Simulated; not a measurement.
# NbIn2 in the AlB2 type: electron–phonon coupling and resistivity

How good a conductor is NbIn2 in the AlB2 type when only phonons scatter, and how much computing does the answer need?

Main program and level: unnamed code; DFT PBEsol, scalar-relativistic, plane waves, PAW; PAW set soft_1.

The structure was built from a prototype and need not be the compound's stable phase.

### 1. Starting point

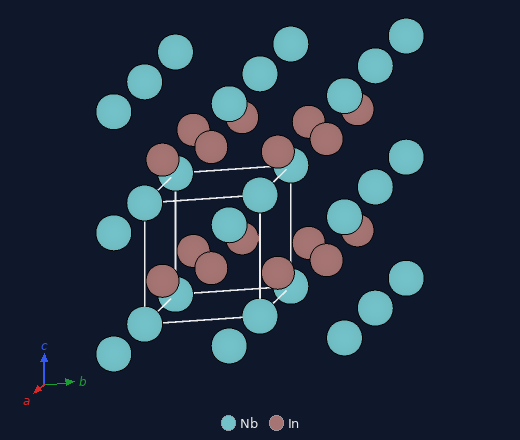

The starting structure, seen slightly off an axis (niobium teal, indium brown). 2×2×2 cells are drawn. Some periodic images of atoms are drawn too.

### 2. Relaxation

Lattice constant and positions set the bands and the force constants, so the cell is relaxed first.

Contents of input.yaml:

```yaml
crystal:
  lattice:
    - [4.25736, 0.0, 0.0]
    - [-2.12868, 3.68699, 0.0]
    - [0.0, 0.0, 4.47023]
  atoms:
    - { symbol: Nb, position: [0.0, 0.0, 0.0] }
    - { symbol: In, position: [0.33333333, 0.66666667, 0.5] }
    - { symbol: In, position: [0.66666667, 0.33333333, 0.5] }
kpoints:
  mp_grid: { grid: [9, 9, 8] }
hamiltonian:
  xc: pbesol
  pseudopotentials: { kind: paw, paw: { folder: soft_1 }, xc_functional: pbe }
scf:
  occupations: { method: gaussian, width: 0.1 }
output:
  forces: true
  stress: true
  eigenvalues: true
relax:
  adjacent_minimum: "off"
  f_tol: 0.005
  max_steps: 80
  cell: { stress_tol: 0.05 }
```

Command:

```console
dft run input.yaml --threads 4 --pin off --max-ram 12288MiB --backend cpu --events-out ev --progress --plain --runs-dir out
```

Numbers of over 12 decimals in the logs are rounded to 6 here.

What it wrote:

```text
Engine: dft, aarch64-unknown-linux-gnu
Pseudopotentials: kind: paw
Pseudopotential: Nb, paw, valence charge 13, recommended cutoff 420 eV (normal), soft_1/Nb.paw
Pseudopotential: In, paw, valence charge 13, recommended cutoff 420 eV (normal), soft_1/In.paw
Functional definition: PBEsol
  exchange = pbesol_x
  correlation = pbesol_c
Crystal: 3 atoms, lattice volume = 70.169 Å³
Basis set: ecut = 420 eV, 1389 PW (Γ), exchange–correlation on 60×60×60 points (8 copies of the dense FFT grid, shifted against one another)
Bands: 24, of which v1, the nominal top of the filled ones, is band 20 counted from 1 (19 counted from 0)
Symmetry: 24 space group operations
Space group: P6/mmm (ITA 191), of the structure as read, at distance tolerance 4.1e-5 Å
k-points: 60 of 648
Non-local potential: Nb, projectors of the file, l = 0: 3, l = 1: 2, l = 2: 2, l = 3: 1
Non-local potential: In, projectors of the file, l = 0: 2, l = 1: 2, l = 2: 2, l = 3: 1
PAW form: soft (Blöchl's): semilocal exchange-correlation on the pseudo side does not see the compensation charge
PAW frozen core: Nb, regenerated for the run's functional, and the local potential with it (the file was generated under x = pbe(κ = 0.804, μ = 0.219515), c = pbe(β = 0.066725))
PAW frozen core: In, regenerated for the run's functional, and the local potential with it (the file was generated under x = pbe(κ = 0.804, μ = 0.219515), c = pbe(β = 0.066725))
PAW one-centre angular grid: Nb, 590 points (default); XC on 64 Gauss nodes
PAW one-centre angular grid: In, 590 points (default); XC on 64 Gauss nodes
Initial density: superposition of atomic densities (chi_scale 0.1, normalization cell, long waves kept (reshape's long-wave potential 0.00 eV rms))
Initial wavefunctions: pseudopotential atomic-orbital guess
Functional: x = pbesol(κ = 0.804, μ = 0.123457), c = pbesol(β = 0.046)
SCF iter   1: F=—  HF=-15543.808868 eV  |F-HF|=—  |Δ(HF+E_count)|=         —  Δρ=5.15e-2  dr2=3.33e0  ethr=3.10e-3  ⟨swp⟩=5.8  Hψ=6632  notcnv=0
preconditioner: auto → Kerker (q_TF=auto, 2.474 Å⁻¹)  [metal: Δε(μ)=0.034 eV  Ē_g=12.546 eV  σ=0.100 eV  W_gap=0.19  n_scr=20 (ndim 8)  ℏωp=24.7 eV  f_vac=0.000  D(μ)=3.57/eV (n_scr^D=28)]
SCF iter   2: F=—  HF=-15543.074843 eV  |F-HF|=—  |Δ(HF+E_count)|=   7.34e-1  Δρ=2.23e-2  dr2=4.45e-1  ethr=3.10e-3  ⟨swp⟩=3.0  Hψ=3302  notcnv=0  defer=2
SCF iter   3: F=—  HF=-15542.992984 eV  |F-HF|=—  |Δ(HF+E_count)|=   8.19e-2  Δρ=7.91e-3  dr2=3.20e-2  ethr=1.14e-3  ⟨swp⟩=3.0  Hψ=2635  notcnv=0  defer=2
SCF iter   4: F=—  HF=-15542.991102 eV  |F-HF|=—  |Δ(HF+E_count)|=   1.88e-3  Δρ=1.18e-3  dr2=1.49e-3  ethr=8.22e-5  ⟨swp⟩=1.9  Hψ=2220  notcnv=0  defer=2
SCF iter   5: F=—  HF=-15542.990906 eV  |F-HF|=—  |Δ(HF+E_count)|=   1.96e-4  Δρ=3.18e-4  dr2=1.39e-4  ethr=3.83e-6  ⟨swp⟩=2.4  Hψ=2527  notcnv=0  defer=2
SCF iter   6: F=—  HF=-15542.990883 eV  |F-HF|=—  |Δ(HF+E_count)|=   2.28e-5  Δρ=8.95e-5  dr2=9.54e-6  ethr=3.56e-7  ⟨swp⟩=2.0  Hψ=1653  notcnv=0  defer=2
SCF iter   7: F=—  HF=-15542.990895 eV  |F-HF|=—  |Δ(HF+E_count)|=   1.16e-5  Δρ=3.19e-5  dr2=1.32e-6  ethr=2.45e-8  ⟨swp⟩=2.0  Hψ=2369  notcnv=0  defer=2
SCF iter   8: F=-15542.990894 eV  HF=-15542.990894 eV  |F-HF|=3.64e-8  |Δ(HF+E_count)|=   3.69e-7  Δρ=8.62e-6  dr2=6.71e-8  ethr=2.56e-10  ⟨swp⟩=3.2  Hψ=5878  notcnv=0
SCF 1 converged in 8 iterations: F = -15542.990894 eV  dr2 = 6.71e-8
  greatest PAW one-centre occupation: 0.997 electrons in one spin orbital (limit 2), on the Nb atom at site 0 (counted from 0), in its partial waves of l = 0
relax step   1: F+E_penalty+E_count = -15542.99089419 eV  Δ(F+E_penalty+E_count) = +0.000e0 eV  max|allowed force component| = 1.604e-16 eV/Å  Δτ_max = 0.0000 Å  P = +1.397 GPa  Ω = 70.169 Å³  (8 SCF iters, dr2 threshold 1.00e-7 eV, accepted)
Crystal: 3 atoms, lattice volume = 69.883 Å³
Basis set: ecut = 420 eV, 1353 PW (Γ), exchange–correlation on 60×60×60 points (8 copies of the dense FFT grid, shifted against one another)
Initial density: handed on by an earlier stage of this run
Initial wavefunctions: those handed on with the density
iter 1 solved again at ethr=4.06e-5 eV; its pass at ethr=3.10e-3 eV (dr2=1.58e-2 eV) is discarded
SCF iter   1: F=—  HF=-15543.633624 eV  |F-HF|=—  |Δ(HF+E_count)|=         —  Δρ=3.98e-3  dr2=1.61e-2  ethr=4.06e-5  ⟨swp⟩=1.5  Hψ=8764  notcnv=0
preconditioner: auto → Kerker (q_TF=auto, 2.476 Å⁻¹)  [metal: Δε(μ)=0.019 eV  Ē_g=12.414 eV  σ=0.100 eV  W_gap=0.10  n_scr=20 (ndim 8)  ℏωp=24.7 eV  f_vac=0.000  D(μ)=2.45/eV (n_scr^D=20)]
SCF iter   2: F=—  HF=-15543.631472 eV  |F-HF|=—  |Δ(HF+E_count)|=   2.15e-3  Δρ=2.03e-3  dr2=3.19e-3  ethr=4.06e-5  ⟨swp⟩=1.9  Hψ=1539  notcnv=0
SCF iter   3: F=—  HF=-15543.630935 eV  |F-HF|=—  |Δ(HF+E_count)|=   5.37e-4  Δρ=6.70e-4  dr2=4.76e-4  ethr=8.18e-6  ⟨swp⟩=1.6  Hψ=1479  notcnv=0
SCF iter   4: F=—  HF=-15543.630825 eV  |F-HF|=—  |Δ(HF+E_count)|=   1.10e-4  Δρ=1.26e-4  dr2=1.48e-5  ethr=1.22e-6  ⟨swp⟩=2.0  Hψ=1751  notcnv=0
SCF iter   5: F=—  HF=-15543.630820 eV  |F-HF|=—  |Δ(HF+E_count)|=   5.40e-6  Δρ=3.94e-5  dr2=1.43e-6  ethr=3.81e-8  ⟨swp⟩=3.0  Hψ=2694  notcnv=0
SCF iter   6: F=-15543.630819 eV  HF=-15543.630819 eV  |F-HF|=1.40e-7  |Δ(HF+E_count)|=   4.50e-7  Δρ=1.26e-5  dr2=2.23e-7  ethr=7.69e-10  ⟨swp⟩=5.9  Hψ=6140  notcnv=0
SCF 2 converged in 6 iterations: F = -15543.630819 eV  dr2 = 2.23e-7
relax step   2: F+E_penalty+E_count = -15543.63081903 eV  Δ(F+E_penalty+E_count) = -6.399e-1 eV  max|allowed force component| = 3.331e-16 eV/Å  Δτ_max = 0.0000 Å  P = -1.999 GPa  Ω = 69.883 Å³  energy of the carried Pulay correction = +4.296e-5 eV  (6 SCF iters, dr2 threshold 3.00e-7 eV, accepted)
Crystal: 3 atoms, lattice volume = 67.677 Å³
Basis set: ecut = 420 eV, 1315 PW (Γ), exchange–correlation on 60×60×60 points (8 copies of the dense FFT grid, shifted against one another)
iter 1 solved again at ethr=3.77e-5 eV; its pass at ethr=3.10e-3 eV (dr2=1.47e-2 eV) is discarded
SCF iter   1: F=—  HF=-15544.084727 eV  |F-HF|=—  |Δ(HF+E_count)|=         —  Δρ=3.27e-3  dr2=1.51e-2  ethr=3.77e-5  ⟨swp⟩=1.6  Hψ=8818  notcnv=0
preconditioner: auto → Kerker (q_TF=auto, 2.489 Å⁻¹)  [metal: Δε(μ)=0.015 eV  Ē_g=12.515 eV  σ=0.100 eV  W_gap=0.09  n_scr=20 (ndim 8)  ℏωp=25.1 eV  f_vac=0.000  D(μ)=2.34/eV (n_scr^D=20)]
SCF iter   2: F=—  HF=-15544.082238 eV  |F-HF|=—  |Δ(HF+E_count)|=   2.49e-3  Δρ=1.86e-3  dr2=4.04e-3  ethr=3.77e-5  ⟨swp⟩=1.9  Hψ=1512  notcnv=0
SCF iter   3: F=—  HF=-15544.081164 eV  |F-HF|=—  |Δ(HF+E_count)|=   1.07e-3  Δρ=6.43e-4  dr2=6.03e-4  ethr=1.04e-5  ⟨swp⟩=1.9  Hψ=1529  notcnv=0
[...]
relax step   7: F+E_penalty+E_count = -15545.47387055 eV  Δ(F+E_penalty+E_count) = -3.975e-1 eV  max|allowed force component| = 6.322e-17 eV/Å  Δτ_max = 0.0000 Å  P = +2.897 GPa  Ω = 58.952 Å³  energy of the carried Pulay correction = +1.399e-3 eV  (6 SCF iters, dr2 threshold 3.00e-7 eV, accepted)
relax step   8: F+E_penalty+E_count = -15545.77291451 eV  Δ(F+E_penalty+E_count) = -2.990e-1 eV  max|allowed force component| = 1.619e-17 eV/Å  Δτ_max = 0.0000 Å  P = +4.238 GPa  Ω = 57.809 Å³  energy of the carried Pulay correction = +1.571e-3 eV  (6 SCF iters, dr2 threshold 3.00e-7 eV, accepted)
relax step   9: F+E_penalty+E_count = -15545.79619250 eV  Δ(F+E_penalty+E_count) = -2.328e-2 eV  max|allowed force component| = 3.455e-17 eV/Å  Δτ_max = 0.0000 Å  P = -4.582 GPa  Ω = 62.582 Å³  energy of the carried Pulay correction = +9.474e-4 eV  (6 SCF iters, dr2 threshold 3.00e-7 eV, accepted)
relax step  10: F+E_penalty+E_count = -15545.83436147 eV  Δ(F+E_penalty+E_count) = -3.817e-2 eV  max|allowed force component| = 3.277e-17 eV/Å  Δτ_max = 0.0000 Å  P = +0.408 GPa  Ω = 59.729 Å³  energy of the carried Pulay correction = +1.313e-3 eV  (6 SCF iters, dr2 threshold 3.00e-7 eV, accepted)
relax step  11: F+E_penalty+E_count = -15545.83530053 eV  Δ(F+E_penalty+E_count) = -9.391e-4 eV  max|allowed force component| = 4.626e-18 eV/Å  Δτ_max = 0.0000 Å  P = -0.024 GPa  Ω = 59.973 Å³  energy of the carried Pulay correction = +1.281e-3 eV  (6 SCF iters, dr2 threshold 3.00e-7 eV, accepted)
relax step  12: F+E_penalty+E_count = -15545.83532309 eV  Δ(F+E_penalty+E_count) = -2.257e-5 eV  max|allowed force component| = 3.238e-17 eV/Å  Δτ_max = 0.0000 Å  P = -0.001 GPa  Ω = 59.966 Å³  energy of the carried Pulay correction = +1.282e-3 eV  (6 SCF iters, dr2 threshold 4.69e-8 eV, accepted)
relax step  13: F+E_penalty+E_count = -15545.84112789 eV  Δ(F+E_penalty+E_count) = -5.805e-3 eV  max|allowed force component| = 3.238e-17 eV/Å  Δτ_max = 0.0000 Å  P = +0.235 GPa  Ω = 59.966 Å³  stress off target by 3.60e-1 GPa  SCF on the basis re-selected at this cell (its energy is not comparable with the rows above)  (6 SCF iters)
relax step  14: F+E_penalty+E_count = -15545.84133391 eV  Δ(F+E_penalty+E_count) = -2.060e-4 eV  max|allowed force component| = 1.156e-18 eV/Å  Δτ_max = 0.0000 Å  P = +0.021 GPa  Ω = 60.096 Å³  energy of the carried Pulay correction = -1.824e-5 eV  (6 SCF iters, dr2 threshold 3.00e-7 eV, accepted)
iter 1 solved again at ethr=1.75e-8 eV; its pass at ethr=3.10e-3 eV (dr2=6.84e-6 eV) is discarded
SCF iter   1: F=—  HF=-15545.841334 eV  |F-HF|=—  |Δ(HF+E_count)|=         —  Δρ=2.83e-5  dr2=1.11e-8  ethr=1.75e-8  ⟨swp⟩=3.4  Hψ=10905  notcnv=0
preconditioner: auto → none  [metal: Δε(μ)=0.117 eV  Ē_g=12.856 eV  σ=0.100 eV  W_gap=0.50  n_scr=8 (ndim 8)  ℏωp=26.7 eV  f_vac=0.000  D(μ)=1.42/eV (n_scr^D=6)]
SCF iter   2: F=—  HF=-15545.841355 eV  |F-HF|=—  |Δ(HF+E_count)|=   2.10e-5  Δρ=1.42e-5  dr2=2.78e-9  ethr=2.84e-11  ⟨swp⟩=2.0  Hψ=2463  notcnv=0
SCF iter   3: F=—  HF=-15545.841355 eV  |F-HF|=—  |Δ(HF+E_count)|=   9.63e-9  Δρ=1.00e-6  dr2=1.94e-10  ethr=7.13e-12  ⟨swp⟩=1.0  Hψ=1440  notcnv=0
iter 4 did not close the SCF: its close was put off for the readings that it lacked (scf_convergence_deferred on its scf_iter line)
SCF iter   4: F=-15545.841355 eV  HF=-15545.841355 eV  |F-HF|=1.82e-12  |Δ(HF+E_count)|=  1.27e-11  Δρ=8.48e-8  dr2=7.66e-13  ethr=1.00e-12  ⟨swp⟩=2.0  Hψ=2092  notcnv=0
iter 5 did not close the SCF: its close was put off for the readings that it lacked (scf_convergence_deferred on its scf_iter line)
SCF iter   5: F=-15545.841355 eV  HF=-15545.841355 eV  |F-HF|=5.46e-12  |Δ(HF+E_count)|=  3.64e-12  Δρ=2.18e-8  dr2=8.68e-14  ethr=1.00e-12  ⟨swp⟩=1.0  Hψ=1440  notcnv=0
iter 6 did not close the SCF: its close was put off for the readings that it lacked (scf_convergence_deferred on its scf_iter line)
SCF iter   6: F=-15545.841355 eV  HF=-15545.841355 eV  |F-HF|=5.46e-12  |Δ(HF+E_count)|=    0.00e0  Δρ=2.35e-9  dr2=4.70e-15  ethr=1.00e-12  ⟨swp⟩=1.0  Hψ=1440  notcnv=0
iter 7 did not close the SCF: its close was put off for the readings that it lacked (scf_convergence_deferred on its scf_iter line)
SCF iter   7: F=-15545.841355 eV  HF=-15545.841355 eV  |F-HF|=5.46e-12  |Δ(HF+E_count)|=  3.64e-12  Δρ=4.78e-10  dr2=8.53e-17  ethr=1.00e-12  ⟨swp⟩=1.0  Hψ=1440  notcnv=0
SCF iter   8: F=-15545.841355 eV  HF=-15545.841355 eV  |F-HF|=3.64e-12  |Δ(HF+E_count)|=    0.00e0  Δρ=1.19e-10  dr2=2.30e-18  ethr=1.00e-12  ⟨swp⟩=1.9  Hψ=3362  notcnv=0
SCF 15 converged in 8 iterations: F = -15545.841355 eV  dr2 = 2.30e-18
relax step  15: F+E_penalty+E_count = -15545.84135532 eV  Δ(F+E_penalty+E_count) = -2.141e-5 eV  max|allowed force component| = 1.542e-18 eV/Å  Δτ_max = 0.0000 Å  P = +0.021 GPa  Ω = 60.096 Å³  stress off target by 2.93e-2 GPa  SCF on the basis re-selected at this cell (its energy is not comparable with the rows above)  (8 SCF iters)
basis re-selected at this cell: Δ(F+E_penalty+E_count) = -2.141e-5 eV, ΔP = +0.000 GPa vs the last step (what re-selecting the basis moved, of the pressure what is left beyond the Pulay correction that the steps carried, after the strain that the cell walked since its last selection, with what the two solves' SCF thresholds leave and, on support functions, any second-order correction that the steps lacked; it is no m [...]
SCF converged after 8 iterations
Free energy (F): -15545.841355 eV
Harris-Foulkes:  -15545.841355 eV  (|F-HF|=3.64e-12)
Internal energy: -15545.834274 eV  (E = F + TS)
E sigma→0 (E₀):  -15545.837815 eV
Entropy (-TS):   -0.007081 eV (-2.360 meV/atom)
Fermi energy:    14.803690 eV
--- Per-component energies (eV) ---
  E_band       = -45.095344
  E_kinetic    = 812.742070
  E_local      = -2413.324191  (includes V_loc(G=0)·N_el)
  E_nonlocal   = 753.835314
  E_hartree    = 928.389274
  E_xc         = -449.198054
  E_vxc        = -381.043618  (∫ρ·V_xc dr)
  E_paw        = -11302.840134  (= ΣΔE_a)
  E_vpaw       = -674.083780  (= ΣTr[D̂ρ^β])
  E_aug_tail   = 0.000315  (compensation charges beyond the density's cutoff)
  E_ewald      = -3876.099384
  E_core_change = 0.660517  (= ΣΔE_core)
  E_smearing   = -0.007081  (= −TS)
  E_closure    = 0.000000  (closes the sum)
  Σ components = -15545.841355   (vs F -15545.841355, Δ=0.00e0)
--- Forces (eV/Å), atoms counted from 1 ---
  atom   1  Nb     0.00000000    -0.00000000     0.00000000
  atom   2  In     0.00000000    -0.00000000     0.00000000
  atom   3  In    -0.00000000     0.00000000     0.00000000
  max |Σ_I F_I| component: 5.78e-19 eV/Å
--- Stress (GPa, compression-positive) ---
        0.029298       0.000000       0.000000
       -0.000000       0.029298      -0.000000
        0.000000      -0.000000       0.003947
  P = ⅓ Tr σ = 0.0208 GPa (0.208 kbar)
--- Band table (eV; the first three rows and the last of 60) ---
  k-point 0: bands = [... 16 lower, 11.4666, 12.6933, 12.7080, 16.0308, 16.0308, 17.2258, 17.2258, 19.0288]
  k-point 1: bands = [... 16 lower, 11.7873, 12.9246, 13.2372, 15.2327, 15.2327, 18.0053, 18.0053, 18.9474]
  k-point 2: bands = [... 16 lower, 12.6887, 13.6527, 14.0849, 14.1357, 14.1357, 17.4840, 18.5460, 18.5460]
  k-point 59: bands = [... 16 lower, 12.2468, 12.2468, 13.7115, 15.4136, 16.2222, 16.2222, 16.3692, 16.3692]
--- Relaxed structure (13 steps of the walk, 13 accepted, 2 SCFs on fresh bases) ---
  F+E_penalty+E_count = -15545.84135532 eV   max|allowed force component| = 1.542e-18 eV/Å   (the final SCF, on the basis selected at the relaxed cell)
  cell:  # Å, volume = 60.0962 Å³
    - [4.897729, 0, 0.0]
    - [-2.448865, 4.241558, 0.0]
    - [0.0, 0.0, 2.892854]
  atoms:
    - { symbol: Nb, position: [0, 0, 0.0] }
    - { symbol: In, position: [0.333333, 0.666667, 0.500000] }
    - { symbol: In, position: [0.666667, 0.333333, 0.500000] }
```

It took 18 s on 4 threads of Arm Neoverse V2, shared host; peak memory 0.44 GiB.

Step by step:

| step | energy less that of the first step (eV) | largest force component (eV/Å) | pressure (GPa) | volume (Å³) |
| --- | --- | --- | --- | --- |
| 1 | 0.0000 | 0.0000 | 1.40 | 70.17 |
| 2 | -0.6399 | 0.0000 | -2.00 | 69.88 |
| 3 | -1.0901 | 0.0000 | -2.05 | 67.68 |
| 4 | -1.4779 | 0.0000 | -1.50 | 65.32 |
| 5 | -1.7924 | 0.0000 | -0.06 | 62.81 |
| 6 | -2.0854 | 0.0000 | 1.30 | 60.79 |
| 7 | -2.4830 | 0.0000 | 2.90 | 58.95 |
| 8 | -2.7820 | 0.0000 | 4.24 | 57.81 |
| 9 | -2.8053 | 0.0000 | -4.58 | 62.58 |
| 10 | -2.8435 | 0.0000 | 0.41 | 59.73 |
| 11 | -2.8444 | 0.0000 | -0.02 | 59.97 |
| 12 | -2.8444 | 0.0000 | 0.00 | 59.97 |
| 13* | -2.8502 | 0.0000 | 0.24 | 59.97 |
| 14 | -2.8504 | 0.0000 | 0.02 | 60.10 |
| 15* | -2.8505 | 0.0000 | 0.02 | 60.10 |

Relaxation steps marked * repeat the geometry before them on a plane-wave basis chosen anew for their cell, so energy and pressure can jump there.

The run keeps the 24 symmetry operations that it works with, so distortions that break them were not tested.

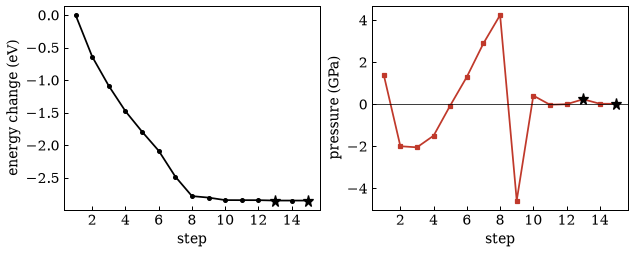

Energy and pressure along the relaxation. Stars mark steps on a basis chosen anew.

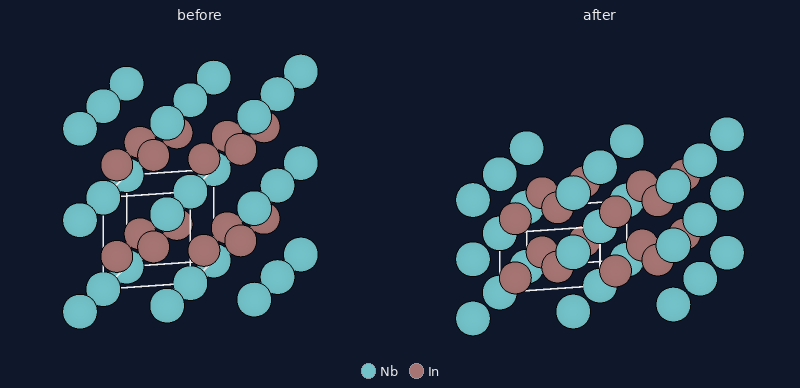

The structure before and after the relaxation, drawn at the same scale.

| cell as run | before | after | change |
| --- | --- | --- | --- |
| a (Å) | 4.257 | 4.898 | +15.0 % |
| b (Å) | 4.257 | 4.898 | +15.0 % |
| c (Å) | 4.470 | 2.893 | -35.3 % |
| volume (Å³/atom) | 23.39 | 20.03 | -14.4 % |

The relaxed structure:

```xyz
3
Lattice="4.8977 0.0000 0.0000 -2.4489 4.2416 0.0000 0.0000 0.0000 2.8929" Properties=species:S:1:pos:R:3 pbc="T T T"
Nb    0.0000    0.0000    0.0000
In    0.0000    2.8277    1.4464
In    2.4489    1.4139    1.4464
```

This step gave:

```
pressure          : 0.02085 GPa
volume per atom   : 20.03 Å³/atom
metallic on mesh  : yes
gap on the k-mesh : 0 eV
```

The largest force is now zero by symmetry and the largest stress component 0.029 GPa.

### 3. Relaxing cell and atoms

The cell moved far, so the relaxation is started again from the new cell to confirm it.

input.yaml, the sections that differ from step 2:

```yaml
crystal:
  lattice:
    - [4.8977292893, 0.0, 0.0]
    - [-2.4488646446, 4.2415579854, 0.0]
    - [0.0, 0.0, 2.8928538829]
  atoms:
    - { symbol: Nb, position: [0.0, 0.0, 0.0] }
    - { symbol: In, position: [0.3333333333, 0.6666666667, 0.5] }
    - { symbol: In, position: [0.6666666667, 0.3333333333, 0.5] }
kpoints:
  mp_grid: { grid: [9, 9, 10] }
# hamiltonian, scf, output, relax: as in step 2
```

What it wrote:

```text
[the first part of the log is left out]
  E_paw        = -11302.901706  (= ΣΔE_a)
  E_vpaw       = -674.176629  (= ΣTr[D̂ρ^β])
  E_aug_tail   = 0.000314  (compensation charges beyond the density's cutoff)
  E_ewald      = -3877.734533
  E_core_change = 0.660517  (= ΣΔE_core)
  E_smearing   = -0.010388  (= −TS)
  E_closure    = 0.000000  (closes the sum)
  Σ components = -15545.853723   (vs F -15545.853723, Δ=0.00e0)
[...]
--- Stress (GPa, compression-positive) ---
       -0.003828      -0.000000       0.000000
       -0.000000      -0.003828      -0.000000
        0.000000      -0.000000      -0.010019
  P = ⅓ Tr σ = -0.0059 GPa (-0.059 kbar)
--- Band table (eV; the first three rows and the last of 72) ---
[...]
--- Relaxed structure (3 steps of the walk, 3 accepted, 1 SCFs on fresh bases) ---
[...]
cell:  # Å, volume = 60.0210 Å³
    - [4.889815, -2.8820901969403834e-11, 0.0]
    - [-2.444907, 4.234704, 0.0]
    - [0.0, 0.0, 2.898597]
  atoms:
    - { symbol: Nb, position: [0, 0, 0.0] }
    - { symbol: In, position: [0.333333, 0.666667, 0.500000] }
    - { symbol: In, position: [0.666667, 0.333333, 0.500000] }
```

It took 5.1 s on 4 threads; peak memory 0.43 GiB.

Step by step:

| step | energy less that of the first step (eV) | largest force component (eV/Å) | pressure (GPa) | volume (Å³) |
| --- | --- | --- | --- | --- |
| 1 | 0.0000 | 0.0000 | -0.09 | 60.10 |
| 2 | -0.0002 | 0.0000 | 0.06 | 59.97 |
| 3 | -0.0003 | 0.0000 | -0.01 | 60.02 |
| 4 | -0.0003 | 0.0000 | -0.01 | 60.02 |

The log counts 1 steps on a newly chosen plane-wave basis, not all of them marked here; energy and pressure can jump at such steps.

| conventional cell, symmetrised | before | after | change |
| --- | --- | --- | --- |
| a (Å) | 4.898 | 4.890 | -0.2 % |
| b (Å) | 4.898 | 4.890 | -0.2 % |
| c (Å) | 2.893 | 2.899 | +0.2 % |
| volume (Å³/atom) | 20.03 | 20.01 | -0.1 % |

The relaxed structure:

```xyz
3
Lattice="4.8898 0.0000 0.0000 -2.4449 4.2347 0.0000 0.0000 0.0000 2.8986" Properties=species:S:1:pos:R:3 pbc="T T T"
Nb    0.0000    0.0000    0.0000
In    0.0000    2.8231    1.4493
In    2.4449    1.4116    1.4493
```

This step gave:

| Quantity | Value |
| --- | --- |
| pressure | -0.005892 GPa |
| volume per atom | 20.01 Å³/atom |

The largest force is now zero by symmetry and the largest stress component 0.010 GPa.

(Part 1 of 4 ends here.)

[Logs are printed without paths, hosts, clocks, repeated set-up lines and the standing remarks that a program may print on its own settings, such as how far it seeks lower states.]

[Hosts, paths, dates, database ids (printed as entryN), source tags and the programs' standing remarks are cut or masked in the printed files.]
